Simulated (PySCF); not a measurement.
# Atomic calculation for Bi²⁺

- system: Bi²⁺, configuration 1s2 2s2 2p6 3s2 3p6 3d10 4s2 4p6 4d10 4f14 5s2 5p6 5d10 6s1 6p1 7s1, multiplicity 4.
- method: unrestricted r2SCAN, aug-cc-pwCVDZ-PP with ECP60, scalar-relativistic core potential (PySCF)

## Input file
```python
from pyscf import gto, scf, dft, mp, cc
mol = gto.M(atom="Bi 0 0 0", charge=2, spin=3, symmetry="D2h",
            basis="aug-cc-pwCVDZ-PP",
            ecp="aug-cc-pwCVDZ-PP")
mf = dft.UKS(mol, xc="R2SCAN")
mf.irrep_nelec = {'Ag': (5, 3), 'B1g': (1, 1), 'B2g': (1, 1), 'B3g': (1, 1), 'B1u': (1, 1), 'B2u': (2, 1), 'B3u': (1, 1)}
mf.kernel()
```

The script is an equivalent of what the driver set up; the driver started from orbitals of its own, so the log can be shorter than this script's would be, and it computed the properties (radii, ⟨L²⟩, response) afterwards. It held the occupations shell by shell, which the script's counts by irreducible representation don't always enforce.

## Log (extracts)
```
damping factor = 0
level_shift factor = 0
DIIS = <class 'pyscf.scf.diis.CDIIS'>
diis_start_cycle = 1
diis_space = 10
diis_damp = 0
SCF conv_tol = 1e-09
SCF conv_tol_grad = None
number electrons alpha = 12  beta = 9
XC functionals = R2SCAN
    J. W. Furness, A. D. Kaplan, J. Ning, J. P. Perdew, and J. Sun.,  J. Phys. Chem. Lett. 11, 8208-8215 (2020)
    J. W. Furness, A. D. Kaplan, J. Ning, J. P. Perdew, and J. Sun.,  J. Phys. Chem. Lett. 11, 9248-9248 (2020)
    J. W. Furness, A. D. Kaplan, J. Ning, J. P. Perdew, and J. Sun.,  J. Phys. Chem. Lett. 11, 8208-8215 (2020)
    J. W. Furness, A. D. Kaplan, J. Ning, J. P. Perdew, and J. Sun.,  J. Phys. Chem. Lett. 11, 9248-9248 (2020)
cycle= 1 E= -213.047399873743  delta_E= -0.00806  |g|= 0.00937  |ddm|= 1.12
cycle= 2 E= -213.048252166084  delta_E= -0.000852  |g|= 0.00551  |ddm|= 0.232
cycle= 3 E= -213.048704977272  delta_E= -0.000453  |g|= 0.00421  |ddm|= 0.174
cycle= 4 E= -213.04905726681  delta_E= -0.000352  |g|= 0.00124  |ddm|= 0.272
cycle= 5 E= -213.049068367745  delta_E= -1.11e-05  |g|= 0.000436  |ddm|= 0.0562
cycle= 6 E= -213.04906841576  delta_E= -4.8e-08  |g|= 0.000166  |ddm|= 0.0147
cycle= 7 E= -213.049068647925  delta_E= -2.32e-07  |g|= 4.61e-05  |ddm|= 0.00885
cycle= 8 E= -213.049068658127  delta_E= -1.02e-08  |g|= 1.55e-05  |ddm|= 0.00241
cycle= 9 E= -213.049068659955  delta_E= -1.83e-09  |g|= 2.52e-06  |ddm|= 0.000755
cycle= 10 E= -213.049068660035  delta_E= -8.02e-11  |g|= 1.87e-06  |ddm|= 8e-05
converged SCF energy = -213.049068660035  <S^2> = 3.7521916  2S+1 = 4.0010957
```

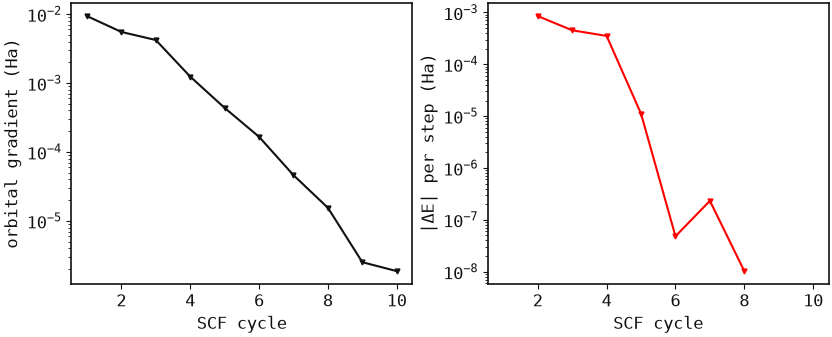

**Figure 1.** Convergence: orbital gradient and change of the energy from step to step (the smallest changes aren't drawn) against the SCF cycle. The residual falls at every step. It goes from 0.0094 to 1.9×10⁻⁶ in 10 steps.

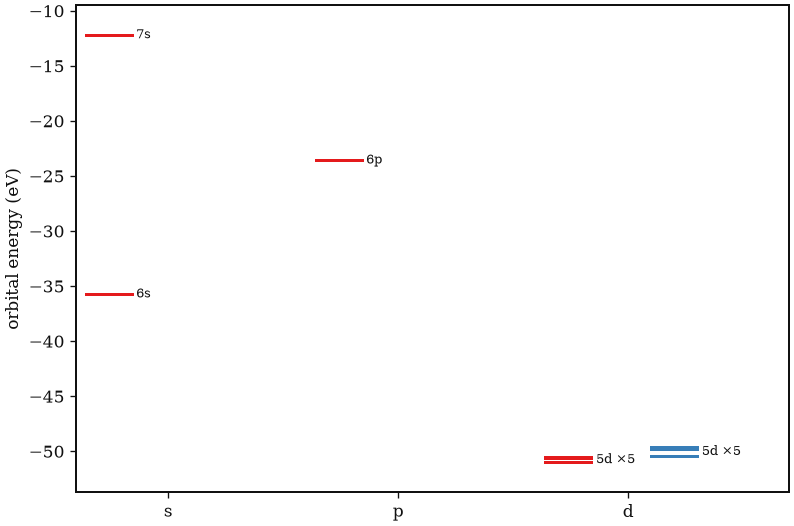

**Figure 2.** Orbital energies of the mean field, from the top down to −51.0 eV, by angular momentum, α spin at the left of each column and β at the right; ×n counts the orbitals under one label. Empty levels that the record names by l alone aren't drawn. The highest filled orbital is 7s α at −12.2 eV, the lowest empty one s β at −32.7 eV.

## Summary

```
                                                quantity                      value
                                                 outcome                  converged
total energy (valence electrons, under a core potential)        −213.049069 hartree
                                                    ⟨S²⟩                      3.752
                                                    ⟨L²⟩                       2.90
                                          SCF iterations                         10
                                                hardware  1 CPU thread, shared host
                                                CPU time    2.7 s (integrals apart)
```

## Remarks

The driver held the occupations shell by shell, and empty p levels lie below the filled 7s. This is not the ground configuration of the species.
